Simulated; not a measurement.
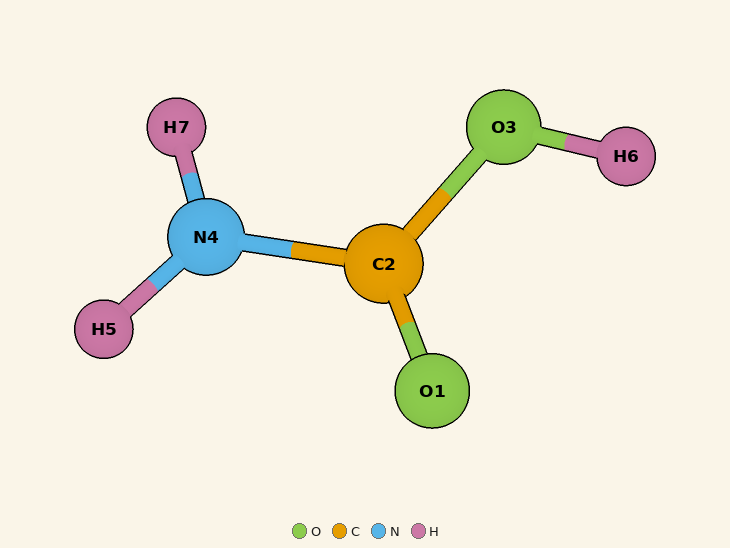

Sticks follow a distance rule. Harmonic vibrations computed with RKS PBE0-D4/def2-TZVP at a stationary point of the same level.

### How many imaginary frequencies does it have?

A first-order saddle point: one imaginary frequency, 65i cm⁻¹.

### List the wavenumbers.

15 modes: 65i, 486, 491, 592, 593, 798, 977, 1084, 1234, 1449, 1620, 1858, 3655, 3791, 3837 cm⁻¹.

Cost: the PBE0-D4/def2-TZVP vibrational analysis behind this (7 atoms in its input) took 37 s of wall time on 4 threads of Arm Neoverse V1. The host was shared with other jobs. The program was a development build.
